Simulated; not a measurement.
**Molecular dynamics of SiH5BrO3 (part 1 of 3)**

- system: SiH5BrO3
- method: RKS LDA/def2-SVP

It belongs to a series of runs on one base structure; here: dynamics from the highest image of the converged band.

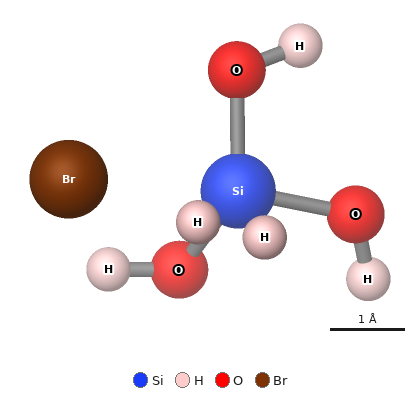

Figure 1. The starting structure (ball-and-stick view, seen at a tilt).

Input file
```yaml
crystal:
  periodic: [false, false, false]
  atoms:
    - { symbol: Si, position_ang: [-0.174018, 0.015705, -0.07647] }
    - { symbol: H, position_ang: [1.234724, 0.96714, 0.197708] }
    - { symbol: O, position_ang: [0.156525, -1.44913, -0.728873] }
    - { symbol: O, position_ang: [-1.418985, 0.485943, 0.872822] }
    - { symbol: O, position_ang: [-0.396371, 0.967467, -1.415399] }
    - { symbol: H, position_ang: [1.297767, 0.397433, 0.93234] }
    - { symbol: Br, position_ang: [0.879256, -1.006562, 2.120321] }
    - { symbol: H, position_ang: [0.445023, -2.068661, -0.019016] }
    - { symbol: H, position_ang: [-2.013482, 1.070275, 0.357345] }
    - { symbol: H, position_ang: [-0.01034, 0.620489, -2.24088] }
basis:
  gaussian: { orbitals: def2-SVP }
hamiltonian:
  xc: lda
md:
  timestep: 0.5
  n_steps: 200
  ensemble: nve
  temperature: 100.0
  initial_velocities: maxwell_boltzmann
  seed: 10624
```

Launched with:
```bash
dft run input.yaml --threads 2 --pin off --max-ram 3072MiB --backend cpu --events-out ev --progress --plain --runs-dir out
```

What the program printed
```
Engine: dft, x86_64-unknown-linux-gnu
Functional definition: SPW92
  exchange = slater_x
  correlation = pw_c
1260 factors; their error is unknown
mean field evaluation 1: about -83947.8100 eV, gradient 8.7e1 eV
mean field evaluation 2: about -83893.6494 eV, gradient 1.9e2 eV
mean field evaluation 4: about -83960.3532 eV, gradient 1.2e1 eV
mean field evaluation 8: about -83960.6113 eV, gradient 2.4e-1 eV
mean field evaluation 16: about -83960.5152 eV, gradient 8.0e-4 eV
mean field -83960.51518840 eV, -3085.4920226924 hartree, gradient 6.8e-5 eV, S^2 0.000000; 0 other end points of the search recorded, 0 dependent functions left out
the calculation of the forces begins
reference -83960.51521861 eV, -3085.4920238027 hartree; 39, 39 occupied and 78, 78 virtual orbitals, 1260 factors
md step     0: t =     0.00 fs  T =   100.0 K  F+E_penalty+E_count = -83960.51518840 eV  E_kin = 0.103408 eV  conserved = -83960.41178040 eV  (27 SCF iters)
these checks for a lower state are left out or cut short: starts, cluster_reference, orbital_swaps, neighbouring_geometries, increment
1260 factors; their error is unknown
mean field -83960.51192958 eV, -3085.4919029330 hartree, gradient 1.4e-5 eV, S^2 0.000000; 0 other end points of the search recorded, 0 dependent functions left out
the calculation of the forces begins
reference -83960.51195978 eV, -3085.4919040430 hartree; 39, 39 occupied and 78, 78 virtual orbitals, 1260 factors
md step     1: t =     0.50 fs  T =    96.9 K  F+E_penalty+E_count = -83960.51192958 eV  E_kin = 0.100245 eV  conserved = -83960.41168483 eV  (30 SCF iters)
[... from here on the SCF iterations and repeated set-up lines of each step are left out, up to the last step ...]
md step     2: t =     1.00 fs  T =    89.0 K  F+E_penalty+E_count = -83960.50354256 eV  E_kin = 0.092074 eV  conserved = -83960.41146839 eV  (30 SCF iters)
md step     3: t =     1.50 fs  T =    79.4 K  F+E_penalty+E_count = -83960.49335975 eV  E_kin = 0.082128 eV  conserved = -83960.41123140 eV  (30 SCF iters)
md step     4: t =     2.00 fs  T =    71.5 K  F+E_penalty+E_count = -83960.48505238 eV  E_kin = 0.073975 eV  conserved = -83960.41107782 eV  (30 SCF iters)
md step     5: t =     2.50 fs  T =    67.6 K  F+E_penalty+E_count = -83960.48100729 eV  E_kin = 0.069936 eV  conserved = -83960.41107084 eV  (30 SCF iters)
md step     6: t =     3.00 fs  T =    67.8 K  F+E_penalty+E_count = -83960.48134159 eV  E_kin = 0.070136 eV  conserved = -83960.41120589 eV  (30 SCF iters)
md step     7: t =     3.50 fs  T =    70.2 K  F+E_penalty+E_count = -83960.48396437 eV  E_kin = 0.072548 eV  conserved = -83960.41141647 eV  (30 SCF iters)
md step     8: t =     4.00 fs  T =    71.6 K  F+E_penalty+E_count = -83960.48560739 eV  E_kin = 0.074002 eV  conserved = -83960.41160574 eV  (30 SCF iters)
md step     9: t =     4.50 fs  T =    69.3 K  F+E_penalty+E_count = -83960.48334120 eV  E_kin = 0.071655 eV  conserved = -83960.41168615 eV  (30 SCF iters)
md step    10: t =     5.00 fs  T =    62.2 K  F+E_penalty+E_count = -83960.47594751 eV  E_kin = 0.064334 eV  conserved = -83960.41161365 eV  (30 SCF iters)
md step    11: t =     5.50 fs  T =    51.4 K  F+E_penalty+E_count = -83960.46459600 eV  E_kin = 0.053186 eV  conserved = -83960.41141028 eV  (30 SCF iters)
md step    12: t =     6.00 fs  T =    40.0 K  F+E_penalty+E_count = -83960.45247741 eV  E_kin = 0.041313 eV  conserved = -83960.41116430 eV  (30 SCF iters)
md step    13: t =     6.50 fs  T =    31.3 K  F+E_penalty+E_count = -83960.44341219 eV  E_kin = 0.032416 eV  conserved = -83960.41099651 eV  (30 SCF iters)
md step    14: t =     7.00 fs  T =    28.0 K  F+E_penalty+E_count = -83960.43999505 eV  E_kin = 0.029002 eV  conserved = -83960.41099352 eV  (23 SCF iters)
md step    15: t =     7.50 fs  T =    30.1 K  F+E_penalty+E_count = -83960.44227616 eV  E_kin = 0.031123 eV  conserved = -83960.41115336 eV  (31 SCF iters)
md step    16: t =     8.00 fs  T =    35.2 K  F+E_penalty+E_count = -83960.44778986 eV  E_kin = 0.036403 eV  conserved = -83960.41138697 eV  (31 SCF iters)
md step    17: t =     8.50 fs  T =    40.0 K  F+E_penalty+E_count = -83960.45290832 eV  E_kin = 0.041333 eV  conserved = -83960.41157521 eV  (30 SCF iters)
md step    18: t =     9.00 fs  T =    41.6 K  F+E_penalty+E_count = -83960.45467833 eV  E_kin = 0.043045 eV  conserved = -83960.41163298 eV  (29 SCF iters)
md step    19: t =     9.50 fs  T =    39.3 K  F+E_penalty+E_count = -83960.45215740 eV  E_kin = 0.040614 eV  conserved = -83960.41154297 eV  (30 SCF iters)
md step    20: t =    10.00 fs  T =    34.2 K  F+E_penalty+E_count = -83960.44671197 eV  E_kin = 0.035360 eV  conserved = -83960.41135211 eV  (30 SCF iters)
md step    21: t =    10.50 fs  T =    29.2 K  F+E_penalty+E_count = -83960.44129655 eV  E_kin = 0.030149 eV  conserved = -83960.41114752 eV  (31 SCF iters)
md step    22: t =    11.00 fs  T =    27.1 K  F+E_penalty+E_count = -83960.43908952 eV  E_kin = 0.028068 eV  conserved = -83960.41102121 eV  (31 SCF iters)
md step    23: t =    11.50 fs  T =    30.0 K  F+E_penalty+E_count = -83960.44205049 eV  E_kin = 0.031018 eV  conserved = -83960.41103267 eV  (23 SCF iters)
md step    24: t =    12.00 fs  T =    37.5 K  F+E_penalty+E_count = -83960.44999617 eV  E_kin = 0.038815 eV  conserved = -83960.41118163 eV  (30 SCF iters)
md step    25: t =    12.50 fs  T =    47.6 K  F+E_penalty+E_count = -83960.46060756 eV  E_kin = 0.049201 eV  conserved = -83960.41140684 eV  (30 SCF iters)
md step    26: t =    13.00 fs  T =    56.8 K  F+E_penalty+E_count = -83960.47038490 eV  E_kin = 0.058773 eV  conserved = -83960.41161222 eV  (30 SCF iters)
md step    27: t =    13.50 fs  T =    62.3 K  F+E_penalty+E_count = -83960.47615160 eV  E_kin = 0.064445 eV  conserved = -83960.41170635 eV  (30 SCF iters)
md step    28: t =    14.00 fs  T =    62.7 K  F+E_penalty+E_count = -83960.47647714 eV  E_kin = 0.064835 eV  conserved = -83960.41164245 eV  (30 SCF iters)
md step    29: t =    14.50 fs  T =    58.9 K  F+E_penalty+E_count = -83960.47238633 eV  E_kin = 0.060940 eV  conserved = -83960.41144591 eV  (30 SCF iters)
md step    30: t =    15.00 fs  T =    53.9 K  F+E_penalty+E_count = -83960.46694086 eV  E_kin = 0.055728 eV  conserved = -83960.41121265 eV  (30 SCF iters)
md step    31: t =    15.50 fs  T =    50.9 K  F+E_penalty+E_count = -83960.46374801 eV  E_kin = 0.052684 eV  conserved = -83960.41106449 eV  (30 SCF iters)
md step    32: t =    16.00 fs  T =    52.2 K  F+E_penalty+E_count = -83960.46508859 eV  E_kin = 0.054008 eV  conserved = -83960.41108053 eV  (30 SCF iters)
md step    33: t =    16.50 fs  T =    57.5 K  F+E_penalty+E_count = -83960.47072100 eV  E_kin = 0.059474 eV  conserved = -83960.41124658 eV  (30 SCF iters)
md step    34: t =    17.00 fs  T =    64.4 K  F+E_penalty+E_count = -83960.47808731 eV  E_kin = 0.066618 eV  conserved = -83960.41146963 eV  (30 SCF iters)
md step    35: t =    17.50 fs  T =    69.7 K  F+E_penalty+E_count = -83960.48372358 eV  E_kin = 0.072085 eV  conserved = -83960.41163894 eV  (30 SCF iters)
md step    36: t =    18.00 fs  T =    70.9 K  F+E_penalty+E_count = -83960.48497258 eV  E_kin = 0.073290 eV  conserved = -83960.41168273 eV  (30 SCF iters)
md step    37: t =    18.50 fs  T =    67.2 K  F+E_penalty+E_count = -83960.48112059 eV  E_kin = 0.069529 eV  conserved = -83960.41159167 eV  (30 SCF iters)
md step    38: t =    19.00 fs  T =    60.1 K  F+E_penalty+E_count = -83960.47357485 eV  E_kin = 0.062165 eV  conserved = -83960.41140957 eV  (28 SCF iters)
md step    39: t =    19.50 fs  T =    52.2 K  F+E_penalty+E_count = -83960.46517743 eV  E_kin = 0.053963 eV  conserved = -83960.41121414 eV  (30 SCF iters)
md step    40: t =    20.00 fs  T =    46.3 K  F+E_penalty+E_count = -83960.45898140 eV  E_kin = 0.047893 eV  conserved = -83960.41108801 eV  (30 SCF iters)
md step    41: t =    20.50 fs  T =    44.4 K  F+E_penalty+E_count = -83960.45695029 eV  E_kin = 0.045863 eV  conserved = -83960.41108771 eV  (30 SCF iters)
md step    42: t =    21.00 fs  T =    46.3 K  F+E_penalty+E_count = -83960.45908553 eV  E_kin = 0.047869 eV  conserved = -83960.41121607 eV  (30 SCF iters)
md step    43: t =    21.50 fs  T =    50.3 K  F+E_penalty+E_count = -83960.46338986 eV  E_kin = 0.051972 eV  conserved = -83960.41141757 eV  (30 SCF iters)
md step    44: t =    22.00 fs  T =    53.3 K  F+E_penalty+E_count = -83960.46674691 eV  E_kin = 0.055149 eV  conserved = -83960.41159782 eV  (30 SCF iters)
md step    45: t =    22.50 fs  T =    52.9 K  F+E_penalty+E_count = -83960.46639433 eV  E_kin = 0.054730 eV  conserved = -83960.41166453 eV  (30 SCF iters)
md step    46: t =    23.00 fs  T =    48.1 K  F+E_penalty+E_count = -83960.46134660 eV  E_kin = 0.049773 eV  conserved = -83960.41157407 eV  (30 SCF iters)
md step    47: t =    23.50 fs  T =    40.3 K  F+E_penalty+E_count = -83960.45304397 eV  E_kin = 0.041681 eV  conserved = -83960.41136303 eV  (30 SCF iters)
md step    48: t =    24.00 fs  T =    32.5 K  F+E_penalty+E_count = -83960.44476085 eV  E_kin = 0.033621 eV  conserved = -83960.41113989 eV  (30 SCF iters)
md step    49: t =    24.50 fs  T =    28.0 K  F+E_penalty+E_count = -83960.43993555 eV  E_kin = 0.028910 eV  conserved = -83960.41102582 eV  (31 SCF iters)
md step    50: t =    25.00 fs  T =    28.3 K  F+E_penalty+E_count = -83960.44032533 eV  E_kin = 0.029246 eV  conserved = -83960.41107899 eV  (30 SCF iters)
md step    51: t =    25.50 fs  T =    32.7 K  F+E_penalty+E_count = -83960.44512373 eV  E_kin = 0.033865 eV  conserved = -83960.41125854 eV  (31 SCF iters)
md step    52: t =    26.00 fs  T =    38.8 K  F+E_penalty+E_count = -83960.45155601 eV  E_kin = 0.040094 eV  conserved = -83960.41146208 eV  (30 SCF iters)
md step    53: t =    26.50 fs  T =    43.4 K  F+E_penalty+E_count = -83960.45644016 eV  E_kin = 0.044849 eV  conserved = -83960.41159128 eV  (30 SCF iters)
md step    54: t =    27.00 fs  T =    44.6 K  F+E_penalty+E_count = -83960.45771834 eV  E_kin = 0.046121 eV  conserved = -83960.41159778 eV  (30 SCF iters)
md step    55: t =    27.50 fs  T =    42.3 K  F+E_penalty+E_count = -83960.45524138 eV  E_kin = 0.043751 eV  conserved = -83960.41149054 eV  (30 SCF iters)
md step    56: t =    28.00 fs  T =    38.0 K  F+E_penalty+E_count = -83960.45065813 eV  E_kin = 0.039338 eV  conserved = -83960.41132024 eV  (30 SCF iters)
md step    57: t =    28.50 fs  T =    34.3 K  F+E_penalty+E_count = -83960.44662267 eV  E_kin = 0.035464 eV  conserved = -83960.41115906 eV  (29 SCF iters)
md step    58: t =    29.00 fs  T =    33.4 K  F+E_penalty+E_count = -83960.44564857 eV  E_kin = 0.034571 eV  conserved = -83960.41107711 eV  (30 SCF iters)
md step    59: t =    29.50 fs  T =    36.6 K  F+E_penalty+E_count = -83960.44900380 eV  E_kin = 0.037888 eV  conserved = -83960.41111587 eV  (31 SCF iters)
md step    60: t =    30.00 fs  T =    43.3 K  F+E_penalty+E_count = -83960.45607828 eV  E_kin = 0.044813 eV  conserved = -83960.41126509 eV  (31 SCF iters)
md step    61: t =    30.50 fs  T =    51.3 K  F+E_penalty+E_count = -83960.46455795 eV  E_kin = 0.053096 eV  conserved = -83960.41146163 eV  (30 SCF iters)
md step    62: t =    31.00 fs  T =    57.8 K  F+E_penalty+E_count = -83960.47142090 eV  E_kin = 0.059809 eV  conserved = -83960.41161235 eV  (30 SCF iters)
md step    63: t =    31.50 fs  T =    60.7 K  F+E_penalty+E_count = -83960.47437700 eV  E_kin = 0.062738 eV  conserved = -83960.41163862 eV  (30 SCF iters)
md step    64: t =    32.00 fs  T =    59.5 K  F+E_penalty+E_count = -83960.47306665 eV  E_kin = 0.061545 eV  conserved = -83960.41152142 eV  (30 SCF iters)
md step    65: t =    32.50 fs  T =    56.1 K  F+E_penalty+E_count = -83960.46932374 eV  E_kin = 0.058001 eV  conserved = -83960.41132284 eV  (30 SCF iters)
md step    66: t =    33.00 fs  T =    53.2 K  F+E_penalty+E_count = -83960.46620518 eV  E_kin = 0.055048 eV  conserved = -83960.41115723 eV  (30 SCF iters)
md step    67: t =    33.50 fs  T =    53.3 K  F+E_penalty+E_count = -83960.46624758 eV  E_kin = 0.055127 eV  conserved = -83960.41112034 eV  (30 SCF iters)
md step    68: t =    34.00 fs  T =    56.9 K  F+E_penalty+E_count = -83960.47002469 eV  E_kin = 0.058800 eV  conserved = -83960.41122427 eV  (30 SCF iters)
md step    69: t =    34.50 fs  T =    62.4 K  F+E_penalty+E_count = -83960.47594210 eV  E_kin = 0.064543 eV  conserved = -83960.41139918 eV  (30 SCF iters)
md step    70: t =    35.00 fs  T =    67.4 K  F+E_penalty+E_count = -83960.48128410 eV  E_kin = 0.069737 eV  conserved = -83960.41154737 eV  (30 SCF iters)
md step    71: t =    35.50 fs  T =    69.7 K  F+E_penalty+E_count = -83960.48370874 eV  E_kin = 0.072106 eV  conserved = -83960.41160229 eV  (30 SCF iters)
md step    72: t =    36.00 fs  T =    68.4 K  F+E_penalty+E_count = -83960.48230756 eV  E_kin = 0.070758 eV  conserved = -83960.41154990 eV  (30 SCF iters)
md step    73: t =    36.50 fs  T =    64.3 K  F+E_penalty+E_count = -83960.47786332 eV  E_kin = 0.066444 eV  conserved = -83960.41141955 eV  (30 SCF iters)
md step    74: t =    37.00 fs  T =    59.1 K  F+E_penalty+E_count = -83960.47241081 eV  E_kin = 0.061146 eV  conserved = -83960.41126437 eV  (30 SCF iters)
md step    75: t =    37.50 fs  T =    55.3 K  F+E_penalty+E_count = -83960.46838279 eV  E_kin = 0.057236 eV  conserved = -83960.41114660 eV  (30 SCF iters)
md step    76: t =    38.00 fs  T =    54.6 K  F+E_penalty+E_count = -83960.46762304 eV  E_kin = 0.056506 eV  conserved = -83960.41111665 eV  (30 SCF iters)
md step    77: t =    38.50 fs  T =    57.4 K  F+E_penalty+E_count = -83960.47059714 eV  E_kin = 0.059406 eV  conserved = -83960.41119141 eV  (30 SCF iters)
md step    78: t =    39.00 fs  T =    62.7 K  F+E_penalty+E_count = -83960.47614103 eV  E_kin = 0.064800 eV  conserved = -83960.41134092 eV  (30 SCF iters)
md step    79: t =    39.50 fs  T =    68.1 K  F+E_penalty+E_count = -83960.48194246 eV  E_kin = 0.070447 eV  conserved = -83960.41149554 eV  (30 SCF iters)
md step    80: t =    40.00 fs  T =    71.6 K  F+E_penalty+E_count = -83960.48562866 eV  E_kin = 0.074053 eV  conserved = -83960.41157563 eV  (30 SCF iters)
md step    81: t =    40.50 fs  T =    72.0 K  F+E_penalty+E_count = -83960.48599322 eV  E_kin = 0.074460 eV  conserved = -83960.41153315 eV  (30 SCF iters)
md step    82: t =    41.00 fs  T =    70.0 K  F+E_penalty+E_count = -83960.48372154 eV  E_kin = 0.072338 eV  conserved = -83960.41138317 eV  (30 SCF iters)
md step    83: t =    41.50 fs  T =    67.6 K  F+E_penalty+E_count = -83960.48112470 eV  E_kin = 0.069917 eV  conserved = -83960.41120778 eV  (30 SCF iters)
md step    84: t =    42.00 fs  T =    67.5 K  F+E_penalty+E_count = -83960.48088543 eV  E_kin = 0.069777 eV  conserved = -83960.41110870 eV  (30 SCF iters)
md step    85: t =    42.50 fs  T =    71.0 K  F+E_penalty+E_count = -83960.48452102 eV  E_kin = 0.073381 eV  conserved = -83960.41114034 eV  (30 SCF iters)
md step    86: t =    43.00 fs  T =    77.6 K  F+E_penalty+E_count = -83960.49155814 eV  E_kin = 0.080283 eV  conserved = -83960.41127515 eV  (30 SCF iters)
md step    87: t =    43.50 fs  T =    85.6 K  F+E_penalty+E_count = -83960.49993147 eV  E_kin = 0.088501 eV  conserved = -83960.41143068 eV  (30 SCF iters)
md step    88: t =    44.00 fs  T =    92.5 K  F+E_penalty+E_count = -83960.50722163 eV  E_kin = 0.095693 eV  conserved = -83960.41152897 eV  (30 SCF iters)
md step    89: t =    44.50 fs  T =    97.0 K  F+E_penalty+E_count = -83960.51186812 eV  E_kin = 0.100334 eV  conserved = -83960.41153449 eV  (30 SCF iters)
md step    90: t =    45.00 fs  T =    98.9 K  F+E_penalty+E_count = -83960.51375216 eV  E_kin = 0.102295 eV  conserved = -83960.41145736 eV  (30 SCF iters)
md step    91: t =    45.50 fs  T =    99.3 K  F+E_penalty+E_count = -83960.51406915 eV  E_kin = 0.102733 eV  conserved = -83960.41133650 eV  (30 SCF iters)
md step    92: t =    46.00 fs  T =   100.1 K  F+E_penalty+E_count = -83960.51472374 eV  E_kin = 0.103501 eV  conserved = -83960.41122225 eV  (30 SCF iters)
md step    93: t =    46.50 fs  T =   102.8 K  F+E_penalty+E_count = -83960.51751606 eV  E_kin = 0.106351 eV  conserved = -83960.41116533 eV  (30 SCF iters)
md step    94: t =    47.00 fs  T =   108.5 K  F+E_penalty+E_count = -83960.52334803 eV  E_kin = 0.112150 eV  conserved = -83960.41119761 eV  (30 SCF iters)
md step    95: t =    47.50 fs  T =   116.4 K  F+E_penalty+E_count = -83960.53173032 eV  E_kin = 0.120415 eV  conserved = -83960.41131526 eV  (30 SCF iters)
md step    96: t =    48.00 fs  T =   125.1 K  F+E_penalty+E_count = -83960.54085412 eV  E_kin = 0.129381 eV  conserved = -83960.41147290 eV  (30 SCF iters)
md step    97: t =    48.50 fs  T =   132.2 K  F+E_penalty+E_count = -83960.54831162 eV  E_kin = 0.136713 eV  conserved = -83960.41159821 eV  (28 SCF iters)
md step    98: t =    49.00 fs  T =   136.0 K  F+E_penalty+E_count = -83960.55221860 eV  E_kin = 0.140593 eV  conserved = -83960.41162602 eV  (30 SCF iters)
md step    99: t =    49.50 fs  T =   136.0 K  F+E_penalty+E_count = -83960.55220716 eV  E_kin = 0.140671 eV  conserved = -83960.41153631 eV  (30 SCF iters)
md step   100: t =    50.00 fs  T =   133.8 K  F+E_penalty+E_count = -83960.54971442 eV  E_kin = 0.138341 eV  conserved = -83960.41137335 eV  (30 SCF iters)
md step   101: t =    50.50 fs  T =   131.6 K  F+E_penalty+E_count = -83960.54728771 eV  E_kin = 0.136060 eV  conserved = -83960.41122781 eV  (29 SCF iters)
md step   102: t =    51.00 fs  T =   131.5 K  F+E_penalty+E_count = -83960.54719919 eV  E_kin = 0.136017 eV  conserved = -83960.41118179 eV  (28 SCF iters)
md step   103: t =    51.50 fs  T =   134.4 K  F+E_penalty+E_count = -83960.55020008 eV  E_kin = 0.138946 eV  conserved = -83960.41125415 eV  (29 SCF iters)
md step   104: t =    52.00 fs  T =   139.1 K  F+E_penalty+E_count = -83960.55523268 eV  E_kin = 0.143843 eV  conserved = -83960.41138969 eV  (30 SCF iters)
md step   105: t =    52.50 fs  T =   143.8 K  F+E_penalty+E_count = -83960.56024315 eV  E_kin = 0.148739 eV  conserved = -83960.41150449 eV  (30 SCF iters)
md step   106: t =    53.00 fs  T =   146.9 K  F+E_penalty+E_count = -83960.56345280 eV  E_kin = 0.151912 eV  conserved = -83960.41154036 eV  (30 SCF iters)
md step   107: t =    53.50 fs  T =   147.8 K  F+E_penalty+E_count = -83960.56428038 eV  E_kin = 0.152794 eV  conserved = -83960.41148640 eV  (30 SCF iters)
```

Timing: the LDA/def2-SVP dynamics run behind this (10 atoms in its input) took 2.9 min of wall time on 2 threads of Intel Xeon Platinum 8488C (Sapphire Rapids), with a peak memory of 0.18 GiB. The host was shared, so the time is rough. The program was a development build.
